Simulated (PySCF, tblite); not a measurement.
**C4H8BF3Ge: geometry, infrared bands and NMR shifts**

What infrared bands and NMR shifts should C4H8BF3Ge (`C/C(=C/CF)[B](F)[GeH2][F]`) show?

Computed with tblite 0.8.0 and PySCF 2.14.0, with density-fitted response routines of our own, on a single molecule in the gas phase. Atoms are numbered from 0 throughout.

**1. The starting structure**

17 atoms, charge 0, multiplicity 1; geometry from: force field or distance geometry start.

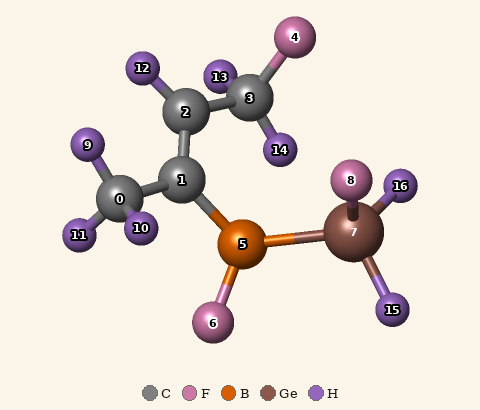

The starting geometry (carbon grey, fluorine pink, boron orange, germanium brown, hydrogen purple), atoms numbered.

**2. Optimising the geometry with GFN2-xTB**

Job settings and geometry (Å):

```
{"job": {"kind": "relax", "xc": "GFN2-xTB", "basis": "xTB"}, "charge": 0, "multiplicity": 1}
C     -0.411300    -2.236100     0.057400
C     -0.427700    -0.751300    -0.147800
C     -1.434500    -0.012200     0.270400
C     -1.370800     1.460600     0.026500
F     -1.430800     2.162500     1.215600
B      0.834700    -0.122800    -0.850000
F      1.497000    -0.993000    -1.822600
Ge     2.088200     1.124500     0.163700
F      2.124000     0.528800     1.817200
H     -1.262100    -2.528500     0.744200
H      0.559500    -2.611400     0.430200
H     -0.655800    -2.649200    -0.955600
H     -2.292500    -0.493400     0.759700
H     -2.331500     1.696100    -0.500800
H     -0.554300     1.732600    -0.636600
H      3.503000     1.106700    -0.434900
H      1.557900     2.598100     0.152200
```

Run with:

```
$ OMP_NUM_THREADS=1 python probes_run.py task.json out
```

The driver reads the jobs from task.json and runs them one after another.

Standard output:

```text
step      E/eV     max force
  0    -816.91976    3.302
  1    -817.33142    1.993
  2    -817.45696    3.265
  3    -817.58898    0.815
  4    -817.65300    0.520
  5    -817.70822    0.615
  6    -817.72726    0.443
  7    -817.75135    0.304
  8    -817.76162    0.334
  9    -817.77401    0.273
 10    -817.78353    0.193
 11    -817.79058    0.171
 12    -817.79391    0.104
 13    -817.79547    0.091
 14    -817.79648    0.094
 15    -817.79747    0.082
 16    -817.79833    0.067
 17    -817.79910    0.071
 18    -817.79988    0.067
 19    -817.80076    0.074
 20    -817.80167    0.075
 21    -817.80245    0.060
 22    -817.80300    0.049
 23    -817.80341    0.055
 24    -817.80380    0.056
 25    -817.80417    0.042
 26    -817.80446    0.039
 27    -817.80467    0.036
 28    -817.80483    0.028
 29    -817.80496    0.026
 30    -817.80505    0.022
 31    -817.80513    0.022
 32    -817.80523    0.025
 33    -817.80536    0.030
 34    -817.80552    0.035
 35    -817.80571    0.039
 36    -817.80592    0.043
 37    -817.80618    0.047
 38    -817.80649    0.051
 39    -817.80680    0.047
 40    -817.80708    0.045
 41    -817.80738    0.053
 42    -817.80775    0.059
 43    -817.80823    0.067
 44    -817.80876    0.064
 45    -817.80927    0.054
 46    -817.80972    0.056
 47    -817.81017    0.055
 48    -817.81067    0.063
 49    -817.81114    0.071
 50    -817.81141    0.095
 51    -817.81193    0.071
 52    -817.81232    0.060
 53    -817.81306    0.053
 54    -817.81346    0.057
 55    -817.81395    0.056
 56    -817.81433    0.048
 57    -817.81474    0.063
 58    -817.81511    0.072
 59    -817.81538    0.067
 60    -817.81573    0.036
 61    -817.81602    0.037
 62    -817.81627    0.045
 63    -817.81669    0.046
 64    -817.81709    0.046
 65    -817.81763    0.062
 66    -817.81835    0.084
 67    -817.81928    0.126
 68    -817.81968    0.128
 69    -817.82123    0.072
 70    -817.82231    0.068
 71    -817.82385    0.091
 72    -817.82519    0.119
 73    -817.82689    0.114
 74    -817.82878    0.081
 75    -817.83014    0.096
 76    -817.83136    0.160
 77    -817.83294    0.113
 78    -817.83544    0.102
 79    -817.83692    0.091
 80    -817.83794    0.079
 81    -817.83882    0.074
 82    -817.83972    0.082
 83    -817.84106    0.092
 84    -817.84258    0.100
 85    -817.84391    0.076
 86    -817.84501    0.078
 87    -817.84634    0.114
 88    -817.84832    0.138
 89    -817.85090    0.140
 90    -817.85327    0.185
 91    -817.85693    0.154
 92    -817.86246    0.169
 93    -817.86857    0.251
 94    -817.87581    0.291
 95    -817.88256    0.238
 96    -817.88513    0.372
 97    -817.89068    0.198
 98    -817.89311    0.107
 99    -817.89812    0.204
100    -817.90152    0.242
101    -817.90844    0.214
102    -817.92017    0.235
103    -817.92879    0.303
104    -817.90292    0.841
105    -817.93638    0.169
106    -817.94021    0.189
107    -817.94623    0.319
108    -817.94911    0.118
109    -817.95053    0.100
110    -817.95253    0.111
111    -817.95394    0.134
112    -817.95818    0.175
113    -817.96246    0.175
114    -817.96905    0.269
115    -817.97523    0.253
116    -817.98244    0.213
117    -817.98273    0.436
118    -817.99032    0.280
119    -817.99469    0.179
120    -817.99869    0.133
121    -818.00183    0.153
122    -818.00445    0.144
123    -818.00798    0.148
124    -818.01279    0.118
125    -818.01633    0.098
126    -818.01784    0.196
127    -818.02032    0.124
128    -818.02344    0.107
129    -818.02655    0.139
130    -818.02837    0.140
131    -818.03128    0.144
132    -818.03566    0.115
133    -818.03825    0.128
134    -818.04087    0.139
135    -818.04344    0.112
136    -818.04635    0.132
137    -818.04926    0.104
138    -818.05192    0.121
139    -818.05442    0.096
140    -818.05682    0.106
141    -818.05819    0.144
142    -818.05951    0.149
143    -818.06086    0.074
144    -818.06231    0.079
145    -818.06365    0.083
146    -818.06458    0.084
147    -818.06535    0.069
148    -818.06612    0.069
149    -818.06728    0.056
150    -818.06790    0.062
151    -818.06867    0.080
152    -818.06953    0.086
153    -818.07067    0.089
154    -818.07171    0.077
155    -818.07257    0.081
156    -818.07331    0.074
157    -818.07399    0.077
158    -818.07462    0.071
159    -818.07535    0.055
160    -818.07609    0.058
161    -818.07700    0.062
162    -818.07790    0.064
163    -818.07863    0.050
164    -818.07908    0.047
165    -818.07944    0.058
166    -818.07975    0.047
167    -818.08019    0.042
168    -818.08066    0.037
169    -818.08122    0.050
170    -818.08176    0.049
171    -818.08220    0.058
172    -818.08240    0.063
173    -818.08291    0.049
174    -818.08324    0.043
175    -818.08371    0.040
176    -818.08419    0.053
177    -818.08488    0.067
178    -818.08580    0.077
179    -818.08678    0.139
180    -818.08212    0.255
181    -818.08823    0.104
182    -818.08921    0.108
183    -818.09191    0.179
184    -818.09482    0.086
185    -818.09709    0.082
186    -818.10130    0.107
187    -818.10261    0.118
188    -818.10427    0.102
189    -818.10573    0.086
190    -818.10636    0.068
191    -818.10705    0.058
192    -818.10811    0.061
193    -818.10894    0.082
194    -818.10998    0.079
195    -818.11077    0.069
196    -818.11148    0.061
197    -818.11208    0.053
198    -818.11263    0.066
199    -818.11309    0.043
200    -818.11342    0.040
201    -818.11370    0.044
202    -818.11407    0.039
203    -818.11505    0.059
204    -818.11557    0.072
205    -818.11618    0.081
206    -818.11665    0.069
207    -818.11706    0.051
208    -818.11729    0.034
209    -818.11750    0.030
210    -818.11764    0.032
211    -818.11777    0.028
212    -818.11791    0.023
213    -818.11803    0.021
214    -818.11813    0.021
215    -818.11823    0.020
216    -818.11836    0.023
217    -818.11850    0.029
218    -818.11868    0.031
219    -818.11893    0.033
220    -818.11925    0.036
221    -818.11960    0.037
222    -818.11992    0.042
223    -818.12025    0.040
224    -818.12070    0.059
225    -818.12138    0.074
226    -818.12232    0.074
227    -818.12332    0.080
228    -818.12413    0.053
229    -818.12469    0.069
230    -818.12511    0.055
231    -818.12535    0.099
232    -818.12587    0.067
233    -818.12620    0.070
234    -818.12655    0.043
235    -818.12689    0.045
236    -818.12723    0.050
237    -818.12769    0.046
238    -818.12809    0.038
239    -818.12842    0.029
240    -818.12868    0.029
241    -818.12908    0.036
242    -818.12953    0.046
243    -818.12999    0.051
244    -818.13032    0.044
245    -818.13059    0.034
246    -818.13080    0.032
247    -818.13102    0.026
248    -818.13118    0.023
249    -818.13132    0.022
250    -818.13141    0.021
251    -818.13149    0.018
252    -818.13156    0.016
253    -818.13159    0.013
254    -818.13161    0.010
255    -818.13163    0.009
```

Relaxation path: (not every step is listed)

```
step  energy from step 0 (eV)  largest force (eV/Å)
   0                   0.0000                3.3022
   1                  -0.4117                1.9925
   2                  -0.5372                3.2647
   3                  -0.6692                0.8148
   4                  -0.7332                0.5203
   5                  -0.7885                0.6152
   6                  -0.8075                0.4434
   7                  -0.8316                0.3042
   8                  -0.8419                0.3340
  32                  -0.8855                0.0253
  56                  -0.8946                0.0476
  80                  -0.9182                0.0788
 104                  -0.9832                0.8412
 128                  -1.1037                0.1066
 152                  -1.1498                0.0863
 176                  -1.1644                0.0535
 200                  -1.1937                0.0397
 224                  -1.2009                0.0588
 248                  -1.2114                0.0226
 250                  -1.2116                0.0209
 251                  -1.2117                0.0184
 252                  -1.2118                0.0161
 253                  -1.2118                0.0134
 254                  -1.2119                0.0103
 255                  -1.2119                0.0092
```

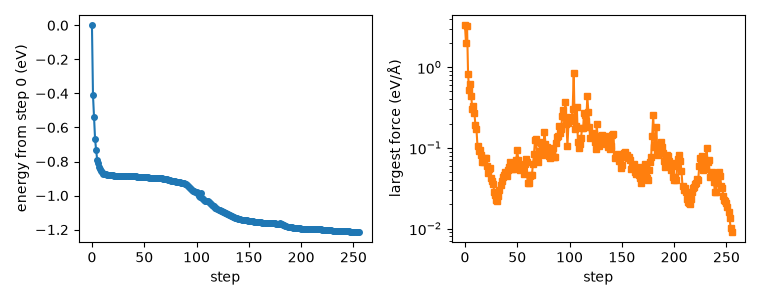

Energy and largest force along the relaxation.

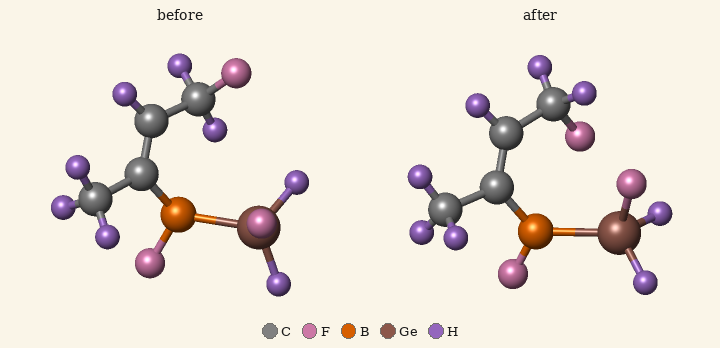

The geometry before (left) and after (right).

Close pairs (by a distance rule), those that changed most:

```
   bond  before (Å)  after (Å)  change (Å)
  B5–F6       1.464      1.320      -0.144
Ge7–H16       1.566      1.505      -0.061
  C0–H9       1.132      1.087      -0.045
 C0–H11       1.121      1.089      -0.032
 Ge7–F8       1.758      1.785      +0.027
 C3–H13       1.121      1.096      -0.025
  C1–C2       1.317      1.336      +0.019
Ge7–H15       1.536      1.519      -0.017
```

The end geometry stands in the next job.

**3. Infrared spectrum with GFN2-xTB**

Job settings and geometry (Å):

```
{"job": {"kind": "ir", "xc": "GFN2-xTB", "basis": "xTB"}, "charge": 0, "multiplicity": 1}
C     -0.455530    -2.342581    -0.151424
C     -0.343092    -0.838873    -0.198931
C     -1.375595    -0.088812     0.197218
C     -1.456384     1.399622     0.154797
F     -0.498306     1.956105    -0.675547
B      1.027836    -0.292342    -0.703449
F      1.628062    -0.955719    -1.673396
Ge     2.069588     1.235217     0.173551
F      1.239161     1.482600     1.734401
H     -1.433105    -2.655615     0.206671
H      0.308906    -2.753557     0.506607
H     -0.288595    -2.754331    -1.145533
H     -2.281675    -0.549969     0.571623
H     -1.282144     1.824895     1.150130
H     -2.427036     1.733353    -0.228465
H      3.465293     0.960832     0.707045
H      2.095619     2.651205    -0.336285
```

Standard output:

```text
mode    cm-1     km/mol
  1      33.5      1.20
  2      64.8      4.52
  3      88.1      2.33
  4      98.4      5.14
  5     121.8      2.73
  6     159.4     11.36
  7     176.4     10.30
  8     223.5     16.14
  9     237.5      4.84
 10     249.9      3.14
 11     290.9      4.19
 12     340.6     18.61
 13     404.7     21.78
 14     444.7    118.14
 15     510.7      2.90
 16     549.3     15.99
 17     594.6     19.74
 18     661.1     14.87
 19     672.0    140.02
 20     798.4      8.10
 21     841.6    317.51
 22     854.5     32.15
 23     949.0     51.39
 24     970.0     23.27
 25    1012.3      4.02
 26    1029.8      6.42
 27    1104.5     63.53
 28    1150.7     10.00
 29    1190.1      5.24
 30    1232.4    253.21
 31    1307.4     23.45
 32    1310.0     17.17
 33    1396.7      3.77
 34    1408.6      7.74
 35    1470.6      7.51
 36    1482.3      7.86
 37    1672.2     28.23
 38    1863.1    460.57
 39    1959.6    495.43
 40    2922.5      6.21
 41    2934.4     19.94
 42    3009.6     17.72
 43    3024.6     12.55
 44    3035.7     14.83
 45    3041.6     43.36
```

Which atoms move in the most intense modes:

```
cm⁻¹  km/mol                                 atoms
 445   118.1                     F8 77 %, Ge7 21 %
 672   140.0                    H15 57 %, H16 36 %
 842   317.5           H16 38 %, H15 35 %, B5 15 %
 949    51.4  C3 25 %, B5 16 %, H14 13 %, H12 11 %
1104    63.5            C3 27 %, C2 19 %, H12 12 %
1232   253.2            B5 60 %, F6 25 %, H12 12 %
1863   460.6                              H15 91 %
1960   495.4                              H16 91 %
```

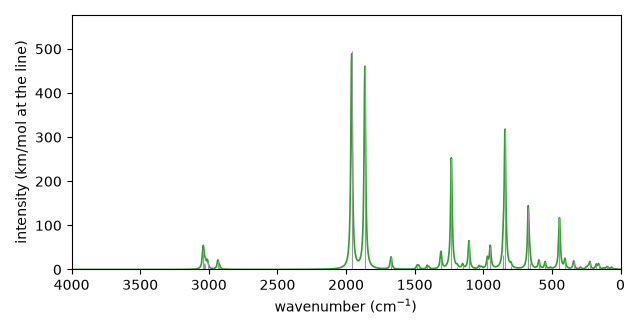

The infrared spectrum from these modes, unscaled. Lines are broadened to a width of 14 cm⁻¹ (Lorentzian).

**4. NMR shieldings: PBE0/pcSseg-1**

Same as in step 3 but for these lines:

```diff
@@ -1,2 +1,2 @@
-{"job": {"kind": "ir", "xc": "GFN2-xTB", "basis": "xTB"}, "charge": 0, "multiplicity": 1}
+{"job": {"kind": "nmr", "xc": "PBE0", "basis": "pcSseg-1"}, "charge": 0, "multiplicity": 1}
 C     -0.455530    -2.342581    -0.151424
```

Method: GIAO PBE0/pcSseg-1 NMR shielding, non-relativistic, gas phase.

Standard output:

```text
coarse grid: 68992 points
cycle   1  E = -2557.4794644404  dE =  2.577e-01  |g| = 1.199e+00  |ddm| = 3.753e+00
cycle   2  E = -2557.2445493342  dE =  2.349e-01  |g| = 1.708e+00  |ddm| = 1.736e+00
cycle   3  E = -2557.6376902980  dE = -3.931e-01  |g| = 2.263e-01  |ddm| = 1.200e+00
cycle   4  E = -2557.6447182039  dE = -7.028e-03  |g| = 7.121e-02  |ddm| = 1.666e-01
cycle   5  E = -2557.6453354138  dE = -6.172e-04  |g| = 1.314e-02  |ddm| = 4.925e-02
cycle   6  E = -2557.6453588369  dE = -2.342e-05  |g| = 5.556e-03  |ddm| = 1.154e-02
cycle   7  E = -2557.6453634068  dE = -4.570e-06  |g| = 8.019e-04  |ddm| = 4.203e-03
final grid: 146872 points
cycle   8  E = -2557.6453135591  dE = -3.383e-08  |g| = 1.082e-03  |ddm| = 2.707e-03
cycle   9  E = -2557.6453132350  dE =  3.241e-07  |g| = 1.675e-03  |ddm| = 2.007e-03
cycle  10  E = -2557.6453137793  dE = -5.442e-07  |g| = 1.649e-04  |ddm| = 1.241e-03
cycle  11  E = -2557.6453137861  dE = -6.855e-09  |g| = 2.816e-05  |ddm| = 1.714e-04
cycle  12  E = -2557.6453137862  dE = -1.273e-10  |g| = 1.021e-05  |ddm| = 3.078e-05
converged SCF energy = -2557.6453137862

GIAO shielding tensors (ppm)
atom      isotropic    diamagn.    paramagn.     s11        s22        s33       span
  0 C      163.985     245.844     -81.860    148.749    157.830    185.375     36.626
  1 C       43.114     262.454    -219.340    -56.992     20.286    166.048    223.039
  2 C       31.051     259.209    -228.158    -83.347     50.582    125.918    209.265
  3 C       98.302     242.347    -144.045     69.736     77.411    147.758     78.021
  4 F      383.820     479.136     -95.316    340.190    368.497    442.772    102.582
  5 B       37.601     191.610    -154.009    -27.791     56.353     84.242    112.033
  6 F      149.452     467.793    -318.341    -61.213     28.241    481.328    542.541
  7 Ge    1361.378    2755.211   -1393.833   1178.991   1244.449   1660.693    481.701
  8 F      468.120     480.577     -12.457    416.428    486.284    501.647     85.219
  9 H       30.003      29.623       0.380     26.137     28.966     34.905      8.768
 10 H       29.680      28.920       0.760     25.790     28.188     35.062      9.272
 11 H       29.342      28.530       0.811     24.722     28.404     34.899     10.178
 12 H       25.079      33.127      -8.048     23.086     24.266     27.884      4.799
 13 H       25.775      29.004      -3.230     23.156     24.927     29.242      6.086
 14 H       26.424      27.760      -1.336     21.927     25.699     31.646      9.719
 15 H       26.238      27.856      -1.618     19.581     22.240     36.892     17.312
 16 H       26.047      28.503      -2.456     20.126     22.175     35.841     15.715
```

It took 95 s on 1 thread of Intel Xeon at 2.70GHz, shared host; peak memory 1 GiB.

The references, computed at this level on geometries of the same kind, shield at (ppm): 1H TMS 31.72, 13C TMS 186.9, 19F CFCl3 170.9, 11B BF3·OEt2 100.1, 73Ge GeMe4 1331. Their shielding less the atom's gives the shift. The references are single molecules in the gas phase, so shifts against H2O, NH3, PH3, H3PO4 or CFCl3 are not on the usual liquid scales and can be off by tens of ppm. Atoms listed in one row are averaged.

```
       atoms                                 environment  σ (ppm)  δ (ppm)
          C2                                   alkene CH     31.1    155.9
          C1             fully substituted alkene carbon     43.1    143.8
          C3                 allylic sp3 CH2 bonded to F     98.3     88.6
          C0                       allylic methyl carbon    164.0     22.9
         H12                    hydrogen on an alkene CH    25.08     6.64
    H13, H14  hydrogen on an allylic sp3 CH2 bonded to F    26.10     5.62
    H15, H16      hydrogen on a germanium bonded to B, F    26.14     5.57
H9, H10, H11        hydrogen on an allylic methyl carbon    29.67     2.04
          F6                        fluorine bonded to B    149.5     21.5
          F4                   fluorine on an sp3 carbon    383.8   -212.9
          F8                       fluorine bonded to Ge    468.1   -297.2
          B5                    boron bonded to C, F, Ge     37.6     62.5
         Ge7               germanium bonded to B, F, 2 H     1361      -30
```

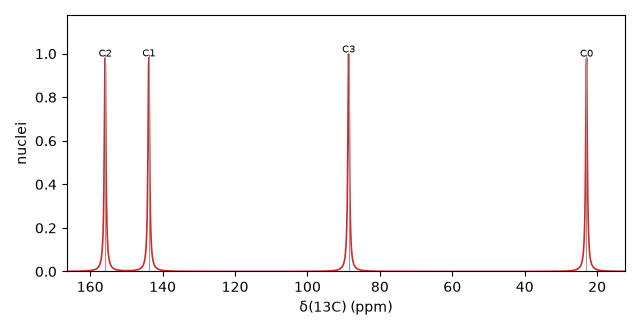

13C lines at the computed shifts, without couplings. Lines are broadened to a width of 0.53 ppm (Lorentzian).

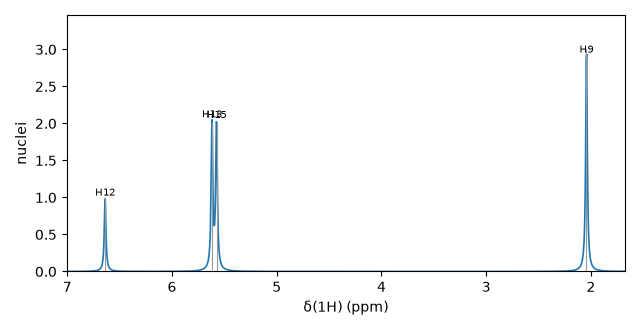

1H lines at the computed shifts, without couplings. Lines are broadened to a width of 0.02 ppm (Lorentzian).

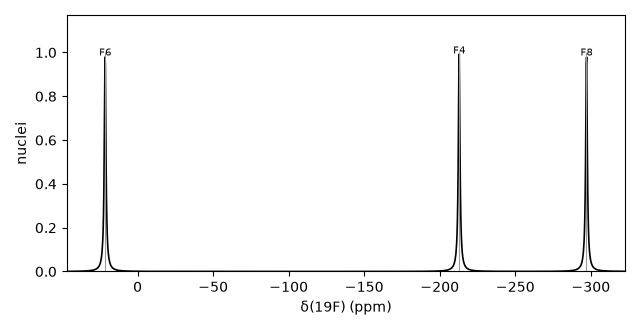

19F lines at the computed shifts, without couplings. Lines are broadened to a width of 1 ppm (Lorentzian).

Charges from the same density, by scheme (e):

```
atoms  Mulliken    IAO  Hirshfeld  ESP fit
   C0     -0.20  -0.41      -0.12    -0.60
   C1     -0.44  -0.14      -0.08     0.09
   C2     -0.18  -0.12      -0.03    -0.27
   C3      0.22   0.03       0.03     0.08
   F4     -0.34  -0.31      -0.07    -0.22
   B5      0.53   0.29       0.17     0.39
   F6     -0.27  -0.29      -0.12    -0.24
  Ge7      0.47   0.77       0.33     0.33
   F8     -0.53  -0.57      -0.28    -0.35
```

Hirshfeld charges:

C0 -0.12; C1 -0.08; C2 -0.03; C3 0.03; F4 -0.07; B5 0.17; F6 -0.12; Ge7 0.33; F8 -0.28; H9 0.05; H10 0.05; H11 0.05; H12 0.05; H13 0.05; H14 0.05; H15 -0.08; H16 -0.07

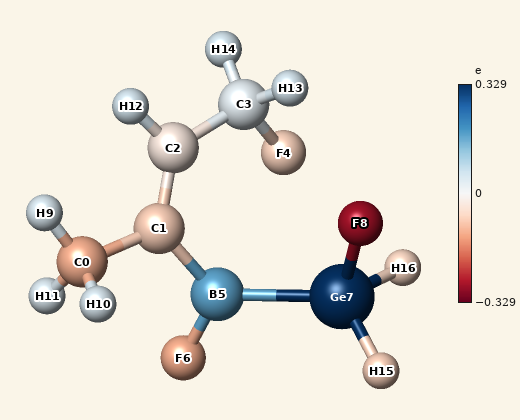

Hirshfeld charges, as colours on the atoms.

Mayer bond orders: C0–C1 1.06, C1–C2 1.85, C2–C3 1.06, C3–F4 0.85, C1–B5 0.91, B5–F6 1.14, B5–Ge7 0.90, Ge7–F8 0.74.

Orbitals, density, ELF and potential are computed afterwards from the orbital file.

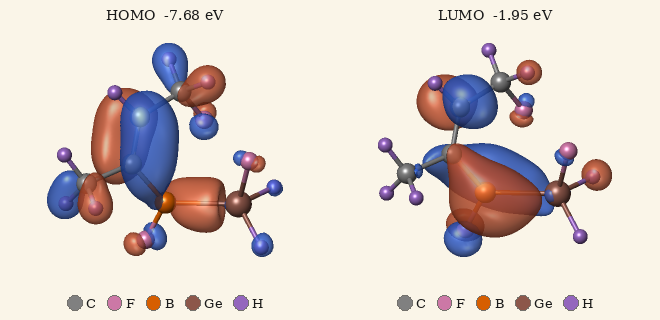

Frontier orbitals at PBE0/pcSseg-1; each surface holds 70 % of the orbital's density, blue and red mark the sign.

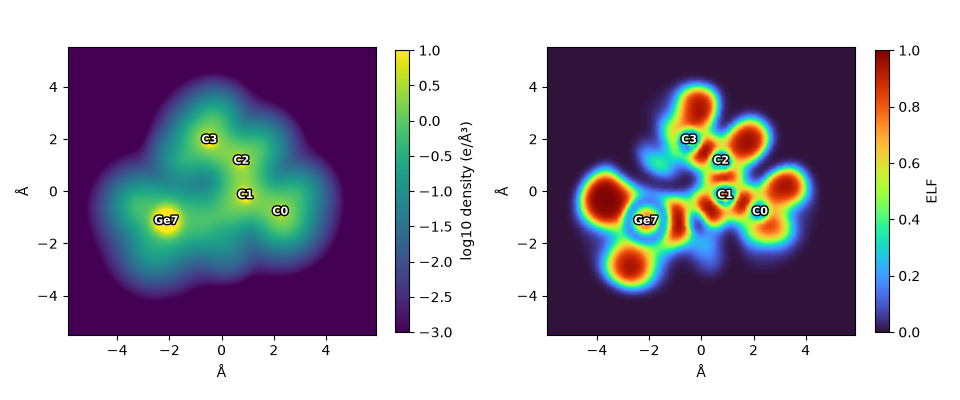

Density (left) and ELF (right) in a plane through or near 5 of the atoms.

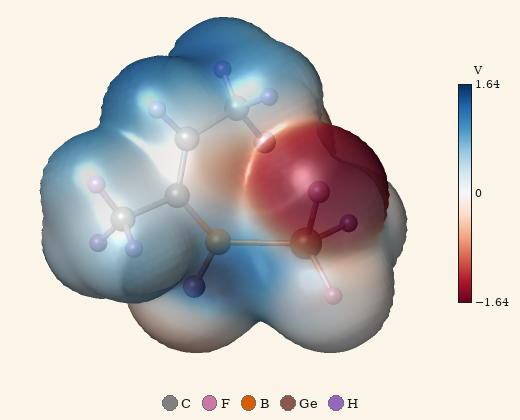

Electrostatic potential on the surface of density 0.002 e/bohr³; red is low, blue high. It runs from -1.64 V near F8 to 1.50 V near Ge7.

**5. What came out**

| quantity | value |
| --- | --- |
| strongest single infrared mode (GFN2-xTB) | 1960 cm⁻¹, 495 km/mol |
| zero-point energy (GFN2-xTB) | 69.9 kcal/mol |
| 13C shifts against TMS (PBE0/pcSseg-1) | 155.9, 143.8, 88.6, 22.9 ppm |
| 1H shifts against TMS (PBE0/pcSseg-1, means over atoms taken as alike) | 6.64, 5.62, 5.57, 2.04 ppm |
| 19F shifts against CFCl3 (PBE0/pcSseg-1) | 21.5, -212.9, -297.2 ppm |
| 11B shifts against BF3·OEt2 (PBE0/pcSseg-1) | 62.5 ppm |
| 73Ge shifts against GeMe4 (PBE0/pcSseg-1) | -30 ppm |
| surface potential, least and greatest | -1.64 V and 1.50 V |

The optimisation took 255 steps and gained 1.212 eV; among the close pairs (by a distance rule), B5–F6 changed most, from 1.464 to 1.320 Å. No mode is imaginary among the 45: a minimum at this level. The strongest single mode, at 1960 cm⁻¹, moves mainly H16. Unscaled tight-binding wavenumbers are off by several per cent, some by more. Its intensities can rank the bands wrongly. The most deshielded hydrogen is H12 (hydrogen on an alkene CH), at 6.64 ppm: attached to an sp2 carbon and in the plane of the double bond. At PBE0/pcSseg-1: The widest tensor belongs to F6: span 543 ppm, with a paramagnetic part of -318 ppm. By nearest atom (PBE0/pcSseg-1), the HOMO sits on C1, C2 about 27 % each; B5 8 % and the LUMO on B5 41 %; C2 16 %. Spin-orbit coupling is left out, which matters for shieldings and couplings at and beside the heavy atoms.
